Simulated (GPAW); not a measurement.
**W2NS2 MXene monolayer in an electric field**

Wanted: the out-of-plane polarisability of W2NS2 MXene monolayer.

Calculated with GPAW 26.7.0; GPAW, PAW setups; layer in a repeated cell with vacuum, relaxation of atoms and in-plane cell, in the first sound run; inputs show where later runs differ.

## 1. Set-up

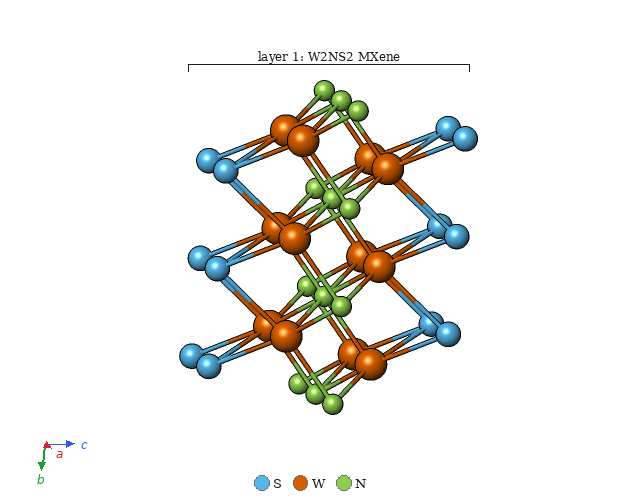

The cell as given, from the side, with the c axis across the page (sulfur blue, tungsten orange, nitrogen green). 2×3×1 cells are drawn. Some periodic images of atoms are drawn too.

The cell holds 5 atoms: 2 S, 2 W and 1 N. Its edges and angles: a = 3.054 Å, b = 3.054 Å, c = 21.977 Å, α = 90.0°, β = 90.0°, γ = 120.0°. Vacuum lies along c.

## 2. Relaxation

The atoms are relaxed first, since the surface dipole, and with it the work function, follows the positions of the outer layers.

Input file run.py:

```python
import json
import numpy as np
from ase import Atoms
from ase.filters import FrechetCellFilter
from ase.optimize import BFGS
from gpaw import GPAW, PW

slab = Atoms(
    ['S', 'W', 'N', 'W', 'S'],
    positions=[
        [-0.00000, 1.76317, 8.00000],
        [1.52695, 0.88159, 9.78361],
        [0.00000, 0.00000, 10.98860],
        [-0.00000, 1.76317, 12.19360],
        [1.52695, 0.88159, 13.97721]],
    cell=[[3.05391, 0.0, 0.0], [-1.52695, 2.64476, 0.0], [0.0, 0.0, 21.9772]],
    pbc=[True, True, True])

slab.calc = GPAW(mode=PW(600), xc='PBE', kpts={'size': (12, 12, 1), 'gamma': True},
                 occupations={'name': 'fermi-dirac', 'width': 0.05}, nbands='160%',
                 convergence={'density': 1e-05}, maxiter=200,
                 symmetry={'tolerance': 1e-3}, txt='slab.txt')
result = {}
# The in-plane cell is free; stress needs a cell that repeats along all three vectors
path = []
opt = BFGS(FrechetCellFilter(slab, mask=[1, 1, 0, 0, 0, 1]), maxstep=0.2)
opt.attach(lambda: path.append((slab.get_potential_energy(), slab.positions.tolist(), slab.get_forces().tolist())))
result['relaxed'] = bool(opt.run(fmax=0.02, steps=45))
result['path'] = path
result['cell'] = slab.cell.tolist()
print('in-plane lattice', slab.cell.cellpar().round(4)[[0, 1, 5]])
energy = slab.get_potential_energy()
fermi = slab.calc.get_fermi_level()
v = slab.calc.get_electrostatic_potential().mean((0, 1)) - fermi
n = slab.calc.get_pseudo_density().mean((0, 1))
L = slab.cell[2, 2]
z = np.arange(len(v)) * L / len(v)
low, high = slab.positions[:, 2].min(), slab.positions[:, 2].max()
below, above = np.interp([low - 5.8, high + 5.8], z, v)
slopes = [np.interp(x, z, np.gradient(v, z)) for x in (low - 5.8, high + 5.8)]
eps = np.array([[slab.calc.get_eigenvalues(k, s) for k in range(len(slab.calc.get_ibz_k_points()))]
                for s in range(slab.calc.get_number_of_spins())]) - fermi
top, bottom = eps[eps < 0].max(), eps[eps > 0].min()
dipole = slab.get_dipole_moment()[2]
print(f'energy {energy:.4f} eV, Fermi level {fermi:.4f} eV, dipole {dipole:.5f} e A')
print(f'potential 5.8 A off the faces, from the Fermi level: lower {below:.4f} eV, upper {above:.4f} eV')
print(f'slope of the potential there: lower {slopes[0]:.5f}, upper {slopes[1]:.5f} eV/A')
print(f'nearest levels on the mesh: {top:.4f} and {bottom:.4f} eV')
print('magnetic moment', round(slab.get_magnetic_moment(), 3))
result.update(energy=energy, fermi=fermi, dipole=dipole, below=below, above=above, slopes=slopes, edges=[top, bottom],
              z=z.tolist(), v=v.tolist(), n=n.tolist(), positions=slab.positions.tolist(),
              forces=slab.get_forces(apply_constraint=False).tolist(), moments=slab.get_magnetic_moments().tolist())
json.dump(result, open('result.json', 'w'))
```

Launch:

```sh
OMP_NUM_THREADS=1 OPENBLAS_NUM_THREADS=1 python run.py
```

The program printed:

```text
Step          Energy          fmax
BFGS:    0      -40.083930        3.476595
BFGS:    1      -40.442569        2.159765
BFGS:    2      -40.656749        0.586755
BFGS:    3      -40.666827        0.476001
BFGS:    4      -40.708075        0.360861
BFGS:    5      -40.710954        0.378727
BFGS:    6      -40.718454        0.330578
BFGS:    7      -40.717484        0.189334
BFGS:    8      -40.712469        0.035010
BFGS:    9      -40.712182        0.007789
in-plane lattice [  3.0032   3.0032 120.    ]
energy -40.7012 eV, Fermi level 1.7952 eV, dipole 0.00022 e A
potential 5.8 A off the faces, from the Fermi level: lower 4.9907 eV, upper 4.9900 eV
slope of the potential there: lower 0.00003, upper 0.00027 eV/A
nearest levels on the mesh: -0.0005 and 0.0141 eV
magnetic moment 0.0
```

Elapsed: 17 min, on 1 thread of Arm Neoverse V1, shared host; peak memory 0.42 GiB.

Numbers from this step:

* dipole along the normal: 2.17e-4 e·Å
* levels nearest the Fermi level on the mesh: -4.59e-4, 0.01413 eV from the Fermi level

The electrostatic potential energy of an electron (without an applied field's), less the Fermi level, planar mean oscillates, so the rows of the table below give means over windows of 1.93 Å about each position, cut where the curve ends. Its maxima inside the range that stand out by 2 % of the span (Å: eV): 8.6: -6.54, 10.5: -6.57, 11.4: -6.57, 13.4: -6.54. Its minima: 7.9: -22.2, 9.6: -27.7, 11.0: -13.6, 12.4: -27.7, 14.1: -22.2.

Table of electrostatic potential energy of an electron (without an applied field's), less the Fermi level, planar mean by z; means over each step:

```tsv
z (Å)	electrostatic potential energy of an electron (without an applied field's), less the Fermi level, planar mean (eV)
0.96	4.99
2.90	4.99
4.83	4.98
6.76	0.340
8.69	-16.2
10.62	-12.1
12.55	-16.3
14.48	-7.89
16.41	4.86
18.34	4.99
20.27	4.99
```

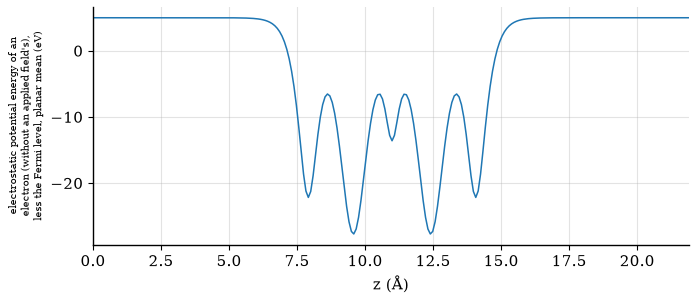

Electrostatic potential energy of an electron (without an applied field's), less the Fermi level, planar mean, plotted against z.

The pseudo valence density, planar mean oscillates, so the rows of the table below give means over windows of 2 Å about each position, cut where the curve ends. Its maxima inside the range that stand out by 2 % of the span (Å: e/Å³): 8.3: 0.564, 9.5: 1.64, 11.1: 0.736, 12.5: 1.64, 13.7: 0.564. Its minima: 8.6: 0.524, 10.4: 0.525, 11.6: 0.525, 13.4: 0.524.

Table of pseudo valence density, planar mean by z; means over each step:

```tsv
z (Å)	pseudo valence density, planar mean (e/Å³)
4	6.4e-5
6	0.0292
8	0.463
10	0.952
12	0.952
14	0.456
16	0.0275
18	6.0e-5
```

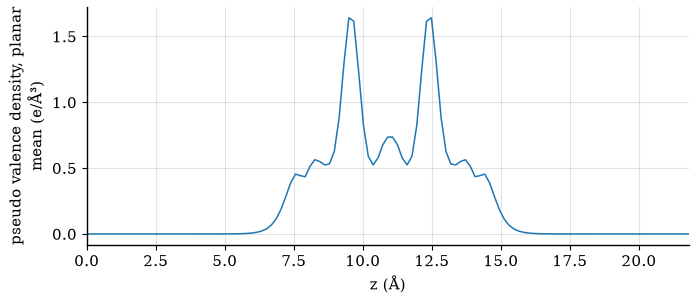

Pseudo valence density, planar mean against z.

The relaxation lowered the energy of the cell by 0.632 eV (energies extrapolated to zero smearing; the optimiser's log prints free energies). The largest force left on a free atom is 0.0078 eV/Å.

## 3. Plane waves, PBE

The work function is the vacuum plateau of the electrostatic potential less the Fermi level; a dipole layer lets the two faces have plateaus of their own.

This step: GPAW, PAW setups; slab in vacuum (GPAW 26.7.0).

The cell differs from the one that the last finished run ended in (c 21.977 → 22.162 Å).

run.py: that of step 2 with these lines changed.

```diff
@@ -3,4 +3,2 @@
 from ase import Atoms
-from ase.filters import FrechetCellFilter
-from ase.optimize import BFGS
 from gpaw import GPAW, PW
@@ -10,23 +8,16 @@
     positions=[
-        [-0.00000, 1.76317, 8.00000],
-        [1.52695, 0.88159, 9.78361],
-        [0.00000, 0.00000, 10.98860],
-        [-0.00000, 1.76317, 12.19360],
-        [1.52695, 0.88159, 13.97721]],
-    cell=[[3.05391, 0.0, 0.0], [-1.52695, 2.64476, 0.0], [0.0, 0.0, 21.9772]],
-    pbc=[True, True, True])
+        [0.00000, 1.73392, 8.00000],
+        [1.50162, 0.86696, 9.66084],
+        [-0.00000, -0.00000, 11.08102],
+        [0.00000, 1.73392, 12.50122],
+        [1.50162, 0.86696, 14.16206]],
+    cell=[[3.00324, 0.0, 0.0], [-1.50162, 2.60088, 0.0], [0.0, 0.0, 22.1621]],
+    pbc=[True, True, False])
 
-slab.calc = GPAW(mode=PW(600), xc='PBE', kpts={'size': (12, 12, 1), 'gamma': True},
+slab.calc = GPAW(mode=PW(500), xc='PBE', kpts={'size': (12, 12, 1), 'gamma': True},
                  occupations={'name': 'fermi-dirac', 'width': 0.05}, nbands='160%',
                  convergence={'density': 1e-05}, maxiter=200,
+                 poissonsolver={'dipolelayer': 'xy'},
                  symmetry={'tolerance': 1e-3}, txt='slab.txt')
 result = {}
-# The in-plane cell is free; stress needs a cell that repeats along all three vectors
-path = []
-opt = BFGS(FrechetCellFilter(slab, mask=[1, 1, 0, 0, 0, 1]), maxstep=0.2)
-opt.attach(lambda: path.append((slab.get_potential_energy(), slab.positions.tolist(), slab.get_forces().tolist())))
-result['relaxed'] = bool(opt.run(fmax=0.02, steps=45))
-result['path'] = path
-result['cell'] = slab.cell.tolist()
-print('in-plane lattice', slab.cell.cellpar().round(4)[[0, 1, 5]])
 energy = slab.get_potential_energy()
```

The program printed:

```text
energy -40.2716 eV, Fermi level 1.7415 eV, dipole -0.00065 e A
potential 5.8 A off the faces, from the Fermi level: lower 4.9822 eV, upper 4.9985 eV
slope of the potential there: lower 0.00005, upper -0.00006 eV/A
nearest levels on the mesh: -0.0486 and 0.0010 eV
magnetic moment 0.0
```

Elapsed: 70 s, on 1 thread; peak memory 0.25 GiB.

Numbers from this step:

```
dipole along the normal                    : -6.46e-4 e·Å
levels nearest the Fermi level on the mesh : -0.04861, 9.79e-4 eV from the Fermi level
upper work function                        : 4.998 eV
lower work function                        : 4.982 eV
```

The electrostatic potential energy of an electron (without an applied field's), less the Fermi level, planar mean oscillates, so the rows of the table below give means over windows of 1.94 Å about each position, cut where the curve ends. Its maxima inside the range that stand out by 2 % of the span (Å: eV): 8.7: -6.60, 10.6: -6.54, 11.5: -6.54, 13.5: -6.59. Its minima: 8.0: -22.1, 9.7: -27.6, 11.1: -13.7, 12.5: -27.6, 14.1: -22.1.

Electrostatic potential energy of an electron (without an applied field's), less the Fermi level, planar mean against z; means over each step:

```tsv
z (Å)	electrostatic potential energy of an electron (without an applied field's), less the Fermi level, planar mean (eV)
0.97	4.98
2.91	4.98
4.85	4.97
6.79	0.953
8.73	-16.0
10.67	-12.5
12.61	-16.2
14.55	-7.96
16.49	4.86
18.43	5.00
20.37	5.00
```

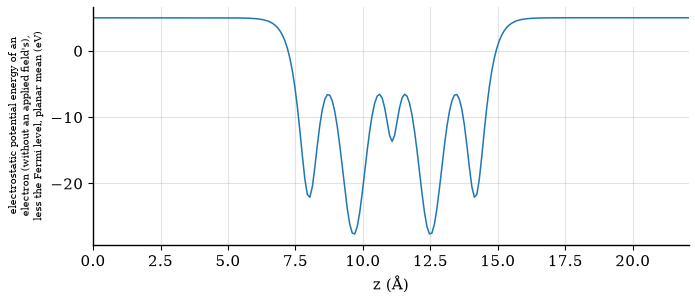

Electrostatic potential energy of an electron (without an applied field's), less the Fermi level, planar mean, plotted against z.

The pseudo valence density, planar mean oscillates, so the rows of the table below give means over windows of 2 Å about each position, cut where the curve ends. Its maxima inside the range that stand out by 2 % of the span (Å: e/Å³): 9.6: 1.66, 11.1: 0.739, 12.6: 1.66. Its minima: 10.5: 0.532, 11.6: 0.532.

The pseudo valence density, planar mean by z; means over each step:

```tsv
z (Å)	pseudo valence density, planar mean (e/Å³)
4	4.8e-5
6	0.0220
8	0.440
10	0.948
12	0.951
14	0.483
16	0.0361
18	7.7e-5
```

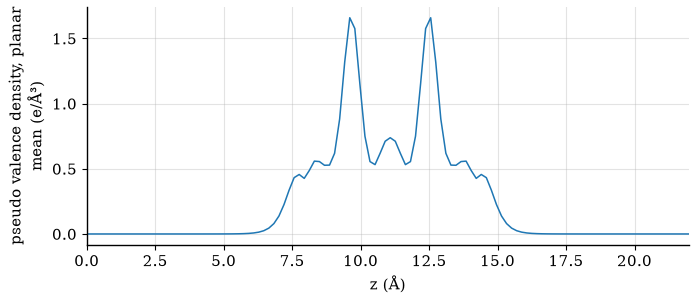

Pseudo valence density, planar mean, plotted against z.

The potential is flat to 5.6e-5 eV/Å where it is read, so the vacuum is wide enough.

## 4. Field on

A uniform field along the normal polarises the slab; the atoms stay fixed, so this is the electronic response alone.

run.py: that of step 3 with these lines changed.

```diff
@@ -4,2 +4,3 @@
 from gpaw import GPAW, PW
+from gpaw.external import ConstantElectricField
 
@@ -20,2 +21,3 @@
                  poissonsolver={'dipolelayer': 'xy'},
+                 external=ConstantElectricField(-0.2, [0, 0, 1]),
                  symmetry={'tolerance': 1e-3}, txt='slab.txt')
```

The program printed:

```text
energy -40.2788 eV, Fermi level 1.7400 eV, dipole -0.07152 e A
potential 5.8 A off the faces, from the Fermi level: lower 4.1643 eV, upper 5.8214 eV
slope of the potential there: lower -0.00013, upper -0.00024 eV/A
nearest levels on the mesh: -0.0485 and 0.0009 eV
magnetic moment 0.0
```

Elapsed: 4 min, on 1 thread; peak memory 0.51 GiB.

Numbers from this step:

| Property | Result |
| --- | --- |
| dipole along the normal | -0.07152 e·Å |
| levels nearest the Fermi level on the mesh | -0.04851, 9.45e-4 eV from the Fermi level |
| potential below the slab, the applied field's own ramp left out | 4.164 eV from the Fermi level |
| potential above the slab, the applied field's own ramp left out | 5.821 eV from the Fermi level |

The electrostatic potential energy of an electron (without an applied field's), less the Fermi level, planar mean oscillates, so the rows of the table below give means over windows of 1.94 Å about each position, cut where the curve ends. Its maxima inside the range that stand out by 2 % of the span (Å: eV): 8.7: -7.06, 10.6: -6.63, 11.5: -6.45, 13.5: -6.12. Its minima: 8.0: -22.7, 9.7: -27.9, 11.1: -13.7, 12.5: -27.3, 14.1: -21.5.

Table of electrostatic potential energy of an electron (without an applied field's), less the Fermi level, planar mean by z; means over each step:

```tsv
z (Å)	electrostatic potential energy of an electron (without an applied field's), less the Fermi level, planar mean (eV)
0.97	4.25
2.91	4.16
4.85	4.15
6.79	0.196
8.73	-16.5
10.67	-12.6
12.61	-15.9
14.55	-7.31
16.49	5.68
18.43	5.82
20.37	5.82
```

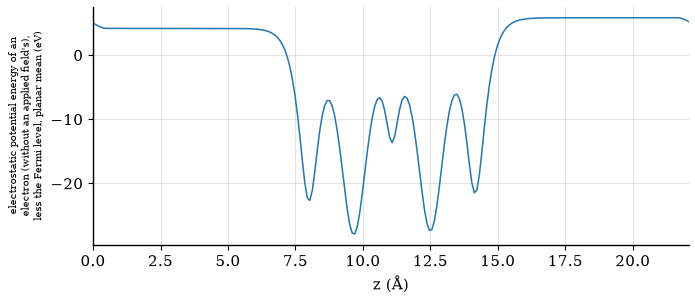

Electrostatic potential energy of an electron (without an applied field's), less the Fermi level, planar mean against z.

The dipole is now -0.0715 e Å, against -6.5e-4 in the run without a field.

## 5. Field on

run.py: that of step 4 with these lines changed.

```diff
@@ -21,3 +21,3 @@
                  poissonsolver={'dipolelayer': 'xy'},
-                 external=ConstantElectricField(-0.2, [0, 0, 1]),
+                 external=ConstantElectricField(-0.1, [0, 0, 1]),
                  symmetry={'tolerance': 1e-3}, txt='slab.txt')
```

The program printed:

```text
energy -40.2735 eV, Fermi level 1.7412 eV, dipole -0.03575 e A
potential 5.8 A off the faces, from the Fermi level: lower 4.5767 eV, upper 5.4052 eV
slope of the potential there: lower -0.00004, upper -0.00015 eV/A
nearest levels on the mesh: -0.0486 and 0.0010 eV
magnetic moment 0.0
```

Run time: 4 min. Hardware: 1 thread; peak memory 0.51 GiB.

This step gave:

```
dipole along the normal                                         : -0.03575 e·Å
levels nearest the Fermi level on the mesh                      : -0.04859, 9.59e-4 eV from the Fermi level
potential below the slab, the applied field's own ramp left out : 4.577 eV from the Fermi level
potential above the slab, the applied field's own ramp left out : 5.405 eV from the Fermi level
```

The electrostatic potential energy of an electron (without an applied field's), less the Fermi level, planar mean oscillates, so the rows of the table below give means over windows of 1.94 Å about each position, cut where the curve ends. Its maxima inside the range that stand out by 2 % of the span (Å: eV): 8.7: -6.83, 10.6: -6.59, 11.5: -6.50, 13.5: -6.36. Its minima: 8.0: -22.4, 9.7: -27.8, 11.1: -13.7, 12.5: -27.5, 14.1: -21.8.

Table of electrostatic potential energy of an electron (without an applied field's), less the Fermi level, planar mean by z; means over each step:

```tsv
z (Å)	electrostatic potential energy of an electron (without an applied field's), less the Fermi level, planar mean (eV)
0.97	4.62
2.91	4.58
4.85	4.57
6.79	0.578
8.73	-16.2
10.67	-12.6
12.61	-16.1
14.55	-7.64
16.49	5.26
18.43	5.40
20.37	5.41
```

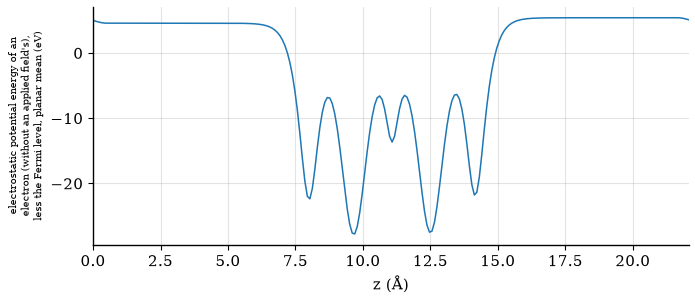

Electrostatic potential energy of an electron (without an applied field's), less the Fermi level, planar mean against z.

The dipole is now -0.0358 e Å, against -6.5e-4 in the run without a field.

## 6. In a field

run.py: that of step 5 with these lines changed.

```diff
@@ -21,3 +21,3 @@
                  poissonsolver={'dipolelayer': 'xy'},
-                 external=ConstantElectricField(-0.1, [0, 0, 1]),
+                 external=ConstantElectricField(-0.05, [0, 0, 1]),
                  symmetry={'tolerance': 1e-3}, txt='slab.txt')
```

The program printed:

```text
energy -40.2721 eV, Fermi level 1.7413 eV, dipole -0.01789 e A
potential 5.8 A off the faces, from the Fermi level: lower 4.7834 eV, upper 5.1978 eV
slope of the potential there: lower 0.00001, upper -0.00011 eV/A
nearest levels on the mesh: -0.0486 and 0.0010 eV
magnetic moment 0.0
```

Elapsed: 4.1 min, on 1 thread; peak memory 0.51 GiB.

## 7. Field on

run.py: that of step 6 with these lines changed.

```diff
@@ -21,3 +21,3 @@
                  poissonsolver={'dipolelayer': 'xy'},
-                 external=ConstantElectricField(-0.05, [0, 0, 1]),
+                 external=ConstantElectricField(0.05, [0, 0, 1]),
                  symmetry={'tolerance': 1e-3}, txt='slab.txt')
```

The program printed:

```text
energy -40.2721 eV, Fermi level 1.7413 eV, dipole 0.01789 e A
potential 5.8 A off the faces, from the Fermi level: lower 5.1978 eV, upper 4.7834 eV
slope of the potential there: lower 0.00011, upper -0.00001 eV/A
nearest levels on the mesh: -0.0486 and 0.0010 eV
magnetic moment 0.0
```

Wall time 4.1 min (1 thread); peak memory 0.51 GiB.

The electrostatic potential energy of an electron (without an applied field's), less the Fermi level, planar mean oscillates, so the rows of the table below give means over windows of 1.94 Å about each position, cut where the curve ends. Its maxima inside the range that stand out by 2 % of the span (Å: eV): 8.7: -6.48, 10.6: -6.52, 11.5: -6.56, 13.5: -6.71. Its minima: 8.0: -21.9, 9.7: -27.5, 11.1: -13.7, 12.5: -27.7, 14.1: -22.2.

Electrostatic potential energy of an electron (without an applied field's), less the Fermi level, planar mean against z; means over each step:

```tsv
z (Å)	electrostatic potential energy of an electron (without an applied field's), less the Fermi level, planar mean (eV)
0.97	5.18
2.91	5.20
4.85	5.19
6.79	1.15
8.73	-15.9
10.67	-12.5
12.61	-16.3
14.55	-8.14
16.49	4.65
18.43	4.78
20.37	4.78
```

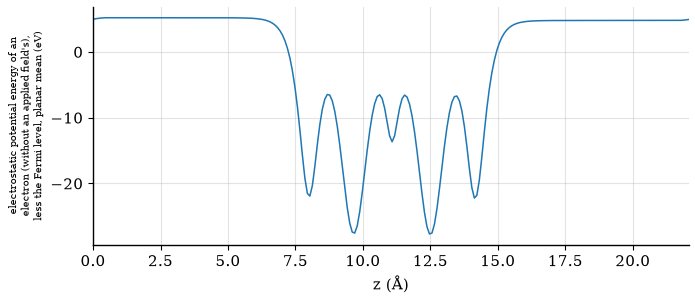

Electrostatic potential energy of an electron (without an applied field's), less the Fermi level, planar mean, plotted against z.

## 8. In a field

run.py: that of step 7 with these lines changed.

```diff
@@ -21,3 +21,3 @@
                  poissonsolver={'dipolelayer': 'xy'},
-                 external=ConstantElectricField(0.05, [0, 0, 1]),
+                 external=ConstantElectricField(0.1, [0, 0, 1]),
                  symmetry={'tolerance': 1e-3}, txt='slab.txt')
```

The program printed:

```text
energy -40.2735 eV, Fermi level 1.7412 eV, dipole 0.03575 e A
potential 5.8 A off the faces, from the Fermi level: lower 5.4052 eV, upper 4.5767 eV
slope of the potential there: lower 0.00015, upper 0.00004 eV/A
nearest levels on the mesh: -0.0486 and 0.0010 eV
magnetic moment 0.0
```

Elapsed: 4.1 min, on 1 thread; peak memory 0.51 GiB.

The electrostatic potential energy of an electron (without an applied field's), less the Fermi level, planar mean oscillates, so the rows of the table below give means over windows of 1.94 Å about each position, cut where the curve ends. Its maxima inside the range that stand out by 2 % of the span (Å: eV): 8.7: -6.36, 10.6: -6.50, 11.5: -6.59, 13.5: -6.83. Its minima: 8.0: -21.8, 9.7: -27.5, 11.1: -13.7, 12.5: -27.8, 14.1: -22.4.

Table of electrostatic potential energy of an electron (without an applied field's), less the Fermi level, planar mean by z; means over each step:

```tsv
z (Å)	electrostatic potential energy of an electron (without an applied field's), less the Fermi level, planar mean (eV)
0.97	5.36
2.91	5.40
4.85	5.39
6.79	1.34
8.73	-15.8
10.67	-12.5
12.61	-16.4
14.55	-8.30
16.49	4.44
18.43	4.58
20.37	4.58
```

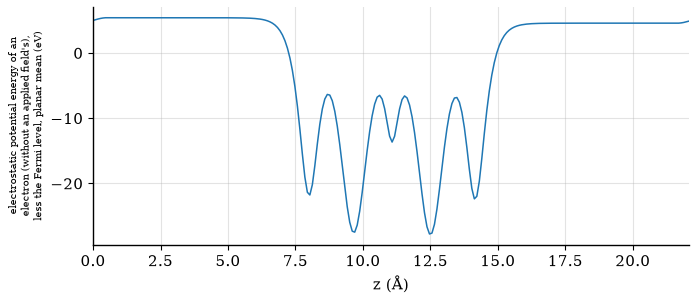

Electrostatic potential energy of an electron (without an applied field's), less the Fermi level, planar mean against z.

The dipole is now 0.0358 e Å, against -6.5e-4 in the run without a field.

(Continued in part 2 of 2.)

[Logs are printed without paths, hosts, clocks, repeated set-up lines and the standing remarks that a program may print on its own settings, such as how far it seeks lower states.]

[Hosts, paths, dates, database ids (printed as entryN), source tags and the programs' standing remarks are cut or masked in the printed files.]
